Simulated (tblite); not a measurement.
**Saddle-point search, with input and output: CH6B4F2S**

- system: CH6B4F2S, SMILES BSBCBB(F)F
- method: GFN2-xTB saddle search (eigenvector following) and harmonic vibrations, gas phase (tblite 0.8.0)

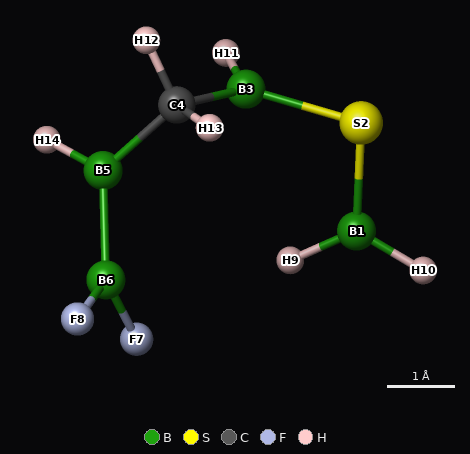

The starting structure (ball-and-stick view, seen at a tilt; atoms are numbered from 1 in the order of the input). Bond lengths as drawn: B–B 1.68 Å, B–C 1.57 to 1.58 Å, B–F 1.33 Å, B–H 1.17 Å, B–S 1.75 to 1.82 Å and C–H 1.09 Å.

### Input
```
{"job": {"xc": "GFN2-xTB", "basis": "xTB", "kind": "saddle"}, "charge": 0, "multiplicity": 1}
B      1.987067     1.269760     0.852810
S      2.309533    -0.450169     0.803943
B      0.614056    -1.102586     0.930526
C     -0.222924    -1.388086    -0.372929
B     -1.487495    -0.452065    -0.370449
B     -1.534188     1.002680    -1.199959
F     -1.309326     2.178191    -0.625190
F     -1.808169     1.147923    -2.489652
H      0.896979     1.677434     0.958856
H      2.920831     1.964948     0.786535
H      0.191264    -1.346022     1.993213
H     -0.553864    -2.425829    -0.291577
H      0.392026    -1.281227    -1.266033
H     -2.395789    -0.794953     0.289906
```

The first line tells a small driver script what to run in tblite; the rest is the geometry in Å.

Command:
```bash
OMP_NUM_THREADS=1 python <driver script> task.json out
```

### The program's output
```
step      E/eV     max force
  0    -624.33222   0.0249
  1    -624.33634   0.0964
  2    -624.33391   0.0316
  3    -624.33568   0.0304
  4    -624.33767   0.0832
  5    -624.33651   0.0132
  6    -624.33732   0.0173
  7    -624.33811   0.0283
  8    -624.33897   0.0341
  9    -624.33987   0.0363
 10    -624.34073   0.0376
 11    -624.34156   0.0270
 12    -624.34308   0.0311
 13    -624.34459   0.0171
 14    -624.34663   0.0239
 15    -624.34817   0.1130
 16    -624.34724   0.0149
 17    -624.34820   0.0224
 18    -624.34907   0.0300
 19    -624.34997   0.0252
 20    -624.35127   0.0357
 21    -624.35265   0.0116
 22    -624.35389   0.0842
 23    -624.35308   0.0153
 24    -624.35351   0.0236
 25    -624.35400   0.0216
 26    -624.35469   0.0186
 27    -624.35574   0.0355
 28    -624.35665   0.0282
 29    -624.35749   0.0802
 30    -624.35708   0.0124
 31    -624.35752   0.0186
 32    -624.35791   0.0223
 33    -624.35816   0.0156
 34    -624.35822   0.0389
 35    -624.35821   0.0249
 36    -624.35825   0.0028
lowest wavenumbers (cm-1): -67.1 26.4 39.5 81.4 132.6 158.1
```

### Trajectory as extended XYZ (Å, eV, eV/Å), 8 of the 12 frames kept, from step=0 to step=36
```
14
Properties=species:S:1:pos:R:3:forces:R:3 step=0 energy=-624.33222
B     1.9871    1.2698    0.8528    0.0010  -0.0080   0.0010
S     2.3095   -0.4502    0.8039   -0.0060  -0.0100   0.0060
B     0.6141   -1.1026    0.9305   -0.0090   0.0010   0.0040
C    -0.2229   -1.3881   -0.3729    0.0100   0.0140  -0.0180
B    -1.4875   -0.4521   -0.3704    0.0000   0.0030  -0.0090
B    -1.5342    1.0027   -1.2000    0.0210  -0.0050  -0.0020
F    -1.3093    2.1782   -0.6252    0.0000   0.0000  -0.0010
F    -1.8082    1.1479   -2.4897   -0.0130  -0.0170  -0.0010
H     0.8970    1.6774    0.9589    0.0060  -0.0040  -0.0010
H     2.9208    1.9649    0.7865   -0.0110   0.0130   0.0060
H     0.1913   -1.3460    1.9932    0.0160  -0.0060   0.0080
H    -0.5539   -2.4258   -0.2916   -0.0110   0.0090  -0.0040
H     0.3920   -1.2812   -1.2660   -0.0170   0.0040   0.0050
H    -2.3958   -0.7950    0.2899    0.0140   0.0060   0.0060
14
Properties=species:S:1:pos:R:3:forces:R:3 step=6 energy=-624.33732
B     1.9707    1.2628    0.8946   -0.0030  -0.0010   0.0020
S     2.3214   -0.4479    0.7730    0.0000   0.0020  -0.0010
B     0.6331   -1.1167    0.9137    0.0020  -0.0020  -0.0010
C    -0.2227   -1.3810   -0.3812    0.0000   0.0000   0.0000
B    -1.4704   -0.4234   -0.3535    0.0010   0.0030   0.0020
B    -1.5342    0.9978   -1.2353    0.0000   0.0080  -0.0070
F    -1.2426    2.1903   -0.7297    0.0030  -0.0080  -0.0150
F    -1.8963    1.0930   -2.5082   -0.0020  -0.0030   0.0110
H     0.8750    1.6454    1.0338   -0.0020  -0.0030   0.0030
H     2.8877    1.9810    0.8387   -0.0050   0.0010   0.0030
H     0.2308   -1.3772    1.9804    0.0040  -0.0060  -0.0010
H    -0.5790   -2.4102   -0.3001   -0.0020   0.0020  -0.0010
H     0.3784   -1.2826   -1.2839   -0.0010   0.0000  -0.0010
H    -2.3519   -0.7313    0.3579    0.0060   0.0070   0.0050
14
Properties=species:S:1:pos:R:3:forces:R:3 step=9 energy=-624.33987
B     1.9692    1.2571    0.9203   -0.0030  -0.0010   0.0010
S     2.3277   -0.4502    0.7760    0.0000   0.0030  -0.0010
B     0.6410   -1.1245    0.9089    0.0010  -0.0020   0.0000
C    -0.2172   -1.3705   -0.3874   -0.0010   0.0000   0.0010
B    -1.4599   -0.4066   -0.3456   -0.0020   0.0040   0.0030
B    -1.5467    0.9930   -1.2590   -0.0010   0.0220  -0.0160
F    -1.2001    2.1924   -0.8061   -0.0040  -0.0270  -0.0240
F    -1.9841    1.0608   -2.5105    0.0090   0.0000   0.0350
H     0.8711    1.6327    1.0612   -0.0040  -0.0030   0.0030
H     2.8830    1.9800    0.8780   -0.0060   0.0010   0.0020
H     0.2406   -1.3996    1.9726    0.0040  -0.0060  -0.0020
H    -0.5833   -2.3969   -0.3133   -0.0020   0.0020  -0.0010
H     0.3808   -1.2705   -1.2918   -0.0010  -0.0010  -0.0010
H    -2.3221   -0.6972    0.3967    0.0080   0.0080   0.0000
14
Properties=species:S:1:pos:R:3:forces:R:3 step=16 energy=-624.34724
B     1.8928    1.2544    0.9524   -0.0030  -0.0020   0.0010
S     2.3336   -0.4254    0.7338   -0.0040   0.0060   0.0000
B     0.6792   -1.1730    0.8868    0.0010  -0.0020   0.0010
C    -0.2188   -1.3717   -0.3886   -0.0030  -0.0010   0.0010
B    -1.4107   -0.3454   -0.3058    0.0020   0.0010   0.0030
B    -1.5092    1.0009   -1.2949    0.0020   0.0090  -0.0030
F    -1.0543    2.2043   -0.9691    0.0010  -0.0110  -0.0100
F    -2.0668    1.0095   -2.4992    0.0010   0.0000   0.0080
H     0.7795    1.5659    1.1322    0.0010  -0.0040   0.0010
H     2.7665    2.0258    0.9232   -0.0070  -0.0010   0.0020
H     0.3266   -1.5145    1.9484    0.0050  -0.0030  -0.0050
H    -0.6441   -2.3749   -0.3158   -0.0010   0.0040   0.0000
H     0.3560   -1.2929   -1.3099   -0.0020  -0.0010   0.0010
H    -2.2302   -0.5628    0.5065    0.0070   0.0050   0.0010
14
Properties=species:S:1:pos:R:3:forces:R:3 step=19 energy=-624.34997
B     1.8611    1.2524    0.9695   -0.0030  -0.0020   0.0000
S     2.3352   -0.4130    0.7149   -0.0030   0.0060  -0.0010
B     0.6947   -1.1898    0.8755    0.0010  -0.0020   0.0000
C    -0.2196   -1.3722   -0.3898   -0.0020  -0.0010   0.0010
B    -1.3891   -0.3207   -0.2918    0.0000   0.0010   0.0030
B    -1.4949    1.0019   -1.3115    0.0030   0.0160  -0.0060
F    -0.9856    2.1984   -1.0459   -0.0050  -0.0210  -0.0130
F    -2.1126    0.9937   -2.4865    0.0080   0.0030   0.0170
H     0.7427    1.5359    1.1652    0.0000  -0.0040   0.0010
H     2.7173    2.0433    0.9487   -0.0070   0.0000   0.0010
H     0.3617   -1.5546    1.9356    0.0040  -0.0030  -0.0030
H    -0.6681   -2.3649   -0.3145   -0.0010   0.0030   0.0000
H     0.3445   -1.3039   -1.3185   -0.0020  -0.0010   0.0010
H    -2.1872   -0.5064    0.5493    0.0070   0.0050  -0.0020
14
Properties=species:S:1:pos:R:3:forces:R:3 step=26 energy=-624.35469
B     1.7813    1.2530    0.9893   -0.0030  -0.0010   0.0000
S     2.3297   -0.3751    0.6580   -0.0020   0.0040  -0.0010
B     0.7256   -1.2196    0.8491    0.0010  -0.0010   0.0000
C    -0.2289   -1.3851   -0.3873   -0.0010   0.0000   0.0000
B    -1.3463   -0.2785   -0.2654    0.0010   0.0010   0.0020
B    -1.4444    1.0086   -1.3300    0.0030   0.0120  -0.0060
F    -0.8310    2.1739   -1.1667   -0.0050  -0.0160  -0.0080
F    -2.1558    0.9940   -2.4507    0.0080   0.0030   0.0120
H     0.6555    1.4699    1.2283   -0.0010  -0.0030   0.0010
H     2.5936    2.0886    0.9761   -0.0050   0.0000   0.0000
H     0.4426   -1.6243    1.9091    0.0030  -0.0020  -0.0020
H    -0.7203   -2.3553   -0.2937   -0.0010   0.0010   0.0010
H     0.3091   -1.3452   -1.3330   -0.0020  -0.0010   0.0000
H    -2.1107   -0.4049    0.6168    0.0040   0.0030   0.0000
14
Properties=species:S:1:pos:R:3:forces:R:3 step=29 energy=-624.35749
B     1.6959    1.2574    0.9950   -0.0040  -0.0070  -0.0010
S     2.3154   -0.3276    0.5866   -0.0210   0.0170   0.0070
B     0.7542   -1.2419    0.8202    0.0020   0.0000   0.0030
C    -0.2457   -1.4066   -0.3798   -0.0040   0.0010   0.0020
B    -1.3097   -0.2476   -0.2428    0.0070  -0.0010   0.0000
B    -1.3800    1.0182   -1.3352    0.0160   0.0500  -0.0160
F    -0.6759    2.1410   -1.2433   -0.0430  -0.0660  -0.0150
F    -2.1534    1.0227   -2.4148    0.0290   0.0120   0.0320
H     0.5688    1.4046    1.2841    0.0220  -0.0060  -0.0050
H     2.4603    2.1374    0.9823   -0.0120  -0.0100   0.0010
H     0.5295   -1.6783    1.8823    0.0050   0.0050  -0.0130
H    -0.7701   -2.3556   -0.2556    0.0050   0.0070   0.0000
H     0.2625   -1.3996   -1.3429   -0.0060   0.0000   0.0090
H    -2.0518   -0.3241    0.6638    0.0040   0.0000  -0.0040
14
Properties=species:S:1:pos:R:3:forces:R:3 step=36 energy=-624.35825
B     1.6453    1.2616    0.9944    0.0000   0.0000   0.0000
S     2.3030   -0.2968    0.5501    0.0000   0.0000   0.0000
B     0.7701   -1.2520    0.8044    0.0000   0.0000   0.0000
C    -0.2560   -1.4175   -0.3729    0.0000   0.0000   0.0000
B    -1.2919   -0.2336   -0.2311    0.0000   0.0000   0.0000
B    -1.3410    1.0231   -1.3351   -0.0010  -0.0020   0.0010
F    -0.5725    2.1034   -1.2906    0.0020   0.0020   0.0000
F    -2.1562    1.0585   -2.3820   -0.0010   0.0000  -0.0010
H     0.5199    1.3693    1.3053    0.0000   0.0000   0.0000
H     2.3811    2.1647    0.9854    0.0000   0.0000   0.0000
H     0.5820   -1.7092    1.8643    0.0000   0.0000  -0.0010
H    -0.7928   -2.3565   -0.2305    0.0000   0.0000   0.0000
H     0.2351   -1.4275   -1.3447    0.0000   0.0000   0.0000
H    -2.0261   -0.2876    0.6831    0.0000   0.0000   0.0000
```

### Key numbers

- outcome: converged
- total energy: −624.3583 eV
- point group: C1
- hardware: 1 CPU thread, shared host
- wall time: 6 s
- peak memory: 0.2 GiB

Hardware: one thread of Intel Xeon Platinum 8581C. The machine was shared with other jobs.
